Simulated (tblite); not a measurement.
# AuNH3F (SMILES [NH3+][Au-][F]): GFN1-xTB

Aim: the vertical singlet–triplet gap of AuNH3F at GFN1-xTB, from 2 runs. The job is set up through a Python script.

The calculation is run with tblite 0.8.0.

20 further runs of the same task are left out: 20 set aside as unsound or not needed.

## Step 1: The system as given

AuNH3F: 6 atoms, total charge 0, spin state singlet. As SMILES, `[NH3+][Au-][F]`. The shape is that of a PBE0-D4/def2-TZVP optimisation.

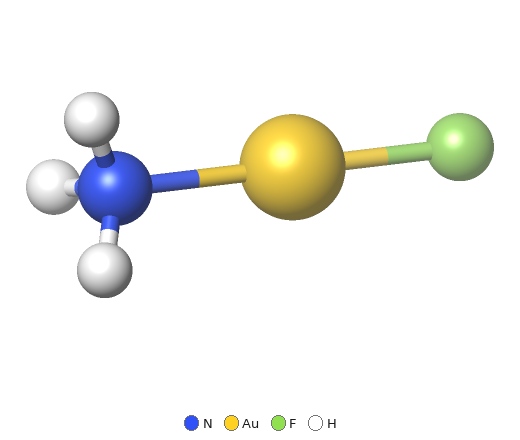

Viewed from a chosen angle; nitrogen blue, gold amber, fluorine green, hydrogen white.

## Step 2: Energy and forces at GFN1-xTB

Contents of molecule.xyz:

```xyz
6

N     -0.721700     0.114500    -0.362900
Au     1.094000    -0.197400     0.522100
F      2.807800    -0.491800     1.357400
H     -1.116900    -0.756900    -0.702200
H     -0.638900     0.746700    -1.153000
H     -1.382200     0.520900     0.292400
```

Contents of job.py:

```python
import json
import numpy as np
from tblite.interface import Calculator
from tblite.interface import symbols_to_numbers

symbols = list(map(str, np.loadtxt("molecule.xyz", skiprows=2, usecols=0, dtype=str, ndmin=1)))
numbers = np.array(symbols_to_numbers(symbols))
positions = np.loadtxt("molecule.xyz", skiprows=2, usecols=(1, 2, 3), ndmin=2) / 0.529177210903

calculator = Calculator("GFN1-xTB", numbers, positions, charge=0, uhf=0)
calculator.set("verbosity", 0)
calculator.set("accuracy", 0.1)
calculator.add("spin-polarization", 1.0)
result = calculator.singlepoint()

print(f"Energy: {result.get('energy') * 27.211386:.8f} eV")
eps = np.atleast_2d(result.get("orbital-energies")) * 27.211386
occ = np.atleast_2d(result.get("orbital-occupations"))
filled = occ.sum(axis=0) if eps.shape[0] == 1 else occ[0]
homo = np.nonzero(filled > 0.5)[0].max()
print("  MO   occupation   energy/eV")
for i in range(max(0, homo - 4), min(eps.shape[1], homo + 5)):
    print(f"{i + 1:4d} {filled[i]:10.4f} {eps[0, i]:12.4f}")
mu = result.get("dipole") * 2.541746
print(f"dipole: {np.linalg.norm(mu):.4f} D, components " + " ".join(f"{c:.4f}" for c in mu))
q = result.get("charges")
g = result.get("gradient")
print("atom     charge      dE/dx        dE/dy        dE/dz   (Eh/bohr)")
for i, s in enumerate(symbols):
    print(f"{s:<2}{i + 1:<3} {q[i]:9.4f} {g[i, 0]:12.7f} {g[i, 1]:12.7f} {g[i, 2]:12.7f}")
print(f"gradient norm {np.linalg.norm(g):.6f} Eh/bohr")
out = {k: np.asarray(result.get(k)).tolist() for k in ("energy", "gradient", "charges", "dipole", "orbital-energies", "orbital-occupations")}
out.update(symbols=symbols, positions=(positions * 0.529177210903).tolist())
json.dump(out, open("results.json", "w"))
```

Started as:

```console
$ python job.py
```

Log:

```text
Energy: -379.10560612 eV
  MO   occupation   energy/eV
   9     1.0000     -11.6105
  10     1.0000     -11.6105
  11     1.0000     -11.0315
  12     1.0000     -11.0315
  13     1.0000     -10.5791
  14     0.0000      -5.6054
  15     0.0000      -5.5653
  16     0.0000      -5.5653
  17     0.0000      -4.8121
dipole: 9.9435 D, components -8.8337 1.5175 -4.3055
atom     charge      dE/dx        dE/dy        dE/dz   (Eh/bohr)
N 1     -0.4489    0.0110213   -0.0019484    0.0053389
Au2      0.2562   -0.0039603    0.0006806   -0.0019291
F 3     -0.4570    0.0033620   -0.0005776    0.0016381
H 4      0.2166   -0.0041038   -0.0077991   -0.0033222
H 5      0.2166    0.0002329    0.0058498   -0.0074508
H 6      0.2166   -0.0065521    0.0037947    0.0057251
gradient norm 0.021367 Eh/bohr
```

Wall time 0.34 s (1 thread of Intel Xeon at 2.70GHz, shared host).

## Step 3: The triplet at the same level

Contents of job.py:

```python
import json
import numpy as np
from tblite.interface import Calculator

symbols = ["N", "Au", "F", "H", "H", "H"]
numbers = np.array([7, 79, 9, 1, 1, 1])
positions = np.array([  # bohr
    [-1.363815, 0.216374, -0.685782],
    [2.067360, -0.373032, 0.986626],
    [5.305973, -0.929367, 2.565114],
    [-2.110635, -1.430334, -1.326966],
    [-1.207346, 1.411058, -2.178854],
    [-2.611979, 0.984358, 0.552556],
])

xtb = Calculator("GFN1-xTB", numbers, positions, charge=0, uhf=2)
xtb.set("accuracy", 0.1)
xtb.add("spin-polarization", 1.0)
result = xtb.singlepoint()

print(f"total energy: {result.get('energy') * 627.5095:.8f} kcal/mol")
eps = np.atleast_2d(result.get("orbital-energies")) * 27.211386
occ = np.atleast_2d(result.get("orbital-occupations"))
filled = occ.sum(axis=0) if eps.shape[0] == 1 else occ[0]
homo = np.nonzero(filled > 0.5)[0].max()
print(f"HOMO {eps[0, homo]:.4f} eV")
if homo + 1 < eps.shape[1]:
    print(f"LUMO {eps[0, homo + 1]:.4f} eV, gap {eps[0, homo + 1] - eps[0, homo]:.4f} eV")
mu = result.get("dipole") * 2.541746
print(f"|mu|: {np.linalg.norm(mu):.4f} D, components " + " ".join(f"{c:.4f}" for c in mu))
q = result.get("charges")
g = result.get("gradient")
print("atom     charge      dE/dx        dE/dy        dE/dz   (Eh/bohr)")
for i, s in enumerate(symbols):
    print(f"{s:<2}{i + 1:<3} {q[i]:9.4f} {g[i, 0]:12.7f} {g[i, 1]:12.7f} {g[i, 2]:12.7f}")
print(f"gradient norm {np.linalg.norm(g):.6f} Eh/bohr")
out = {k: np.asarray(result.get(k)).tolist() for k in ("energy", "gradient", "charges", "dipole", "orbital-energies", "orbital-occupations")}
out.update(symbols=symbols, positions=(positions * 0.529177210903).tolist())
json.dump(out, open("results.json", "w"))
```

Started as:

```console
$ python job.py
```

Log:

```text
------------------------------------------------------------
  cycle        total energy    energy error   density error
------------------------------------------------------------
      1     -13.40169502920  -1.3455684E+01   5.0222366E-01
      2     -13.68779847837  -2.8610345E-01   3.7250063E-01
      3     -13.76005762425  -7.2259146E-02   2.6155943E-01
      4     -13.76500424286  -4.9466186E-03   2.8719037E-02
      5     -13.76592535676  -9.2111390E-04   1.4030808E-02
      6     -13.76603671238  -1.1135562E-04   5.3384017E-03
      7     -13.76606720534  -3.0492961E-05   2.8079839E-03
      8     -13.76607233915  -5.1338087E-06   6.8571336E-04
      9     -13.76607375770  -1.4185480E-06   1.4400282E-04
     10     -13.76607379998  -4.2278403E-08   4.6628917E-05
     11     -13.76607380305  -3.0731808E-09   8.8117185E-06
     12     -13.76607380302   2.6121327E-11   3.6443844E-06
     13     -13.76607380306  -3.5120351E-11   1.2057714E-06
------------------------------------------------------------

 total:                                   0.009 sec
total energy: -8638.34208912 kcal/mol
HOMO -5.9066 eV
LUMO -5.9066 eV, gap 0.0000 eV
|mu|: 9.0897 D, components -8.0751 1.3872 -3.9360
atom     charge      dE/dx        dE/dy        dE/dz   (Eh/bohr)
N 1     -0.4380    0.0110903   -0.0019604    0.0053740
Au2      0.3097   -0.0004762    0.0000822   -0.0002335
F 3     -0.4501    0.0029426   -0.0005056    0.0014348
H 4      0.1928   -0.0050505   -0.0063473   -0.0035829
H 5      0.1928   -0.0013703    0.0052377   -0.0070923
H 6      0.1928   -0.0071358    0.0034935    0.0040999
gradient norm 0.020128 Eh/bohr
```

Run time: 0.28 s. Hardware: 1 thread of Intel Xeon at 2.70GHz, shared host.

## Step 4: What came out

Level: GFN1-xTB.

```
                                        quantity         value
                           singlet: total energy  -13.93187 Eh
                          singlet: dipole moment        9.94 D
                            singlet: HOMO energy     -10.58 eV
                            singlet: LUMO energy      -5.61 eV
                          singlet: HOMO–LUMO gap       4.97 eV
               singlet: largest force on an atom    0.638 eV/Å
                           triplet: total energy  -13.76607 Eh
                          triplet: dipole moment        9.09 D
  triplet: HOMO energy (as the program lists it)      -5.91 eV
  triplet: LUMO energy (as the program lists it)      -5.91 eV
               triplet: largest force on an atom    0.642 eV/Å
vertical energy of the triplet above the singlet      4.512 eV
```

In words: At this shape the triplet lies 4.51 eV (104 kcal/mol) above the singlet. The largest force (singlet) is 0.64 eV/Å: the shape isn't a stationary point for this species at this level. Mulliken charges (triplet) run from -0.45 on F3 to +0.31 on Au2.
